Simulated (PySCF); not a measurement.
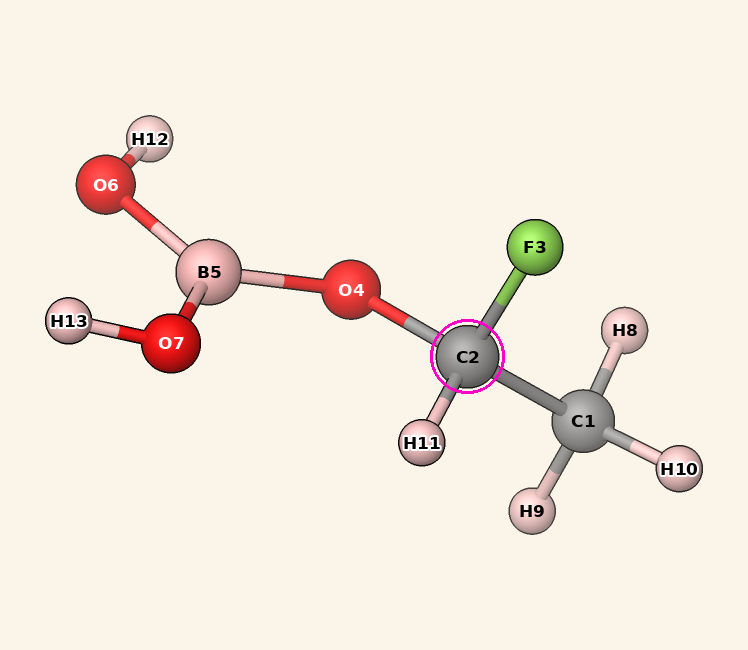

Depth is shown by fading: the farther an atom, the more it takes the colour of the background. Circles mark the stereogenic atoms. The geometry was computed by an optimisation with PBE0-D3(BJ)/def2-SVP. No frequency run is at hand to confirm it as a minimum.

Assign CIP descriptors.

C2: R (priorities F3 > O4 > C1 > H11).

Timing: the PBE0-D3(BJ)/def2-SVP geometry optimisation behind this (13 atoms in its input) took 72 s (wall time) on one thread (processor not recorded).
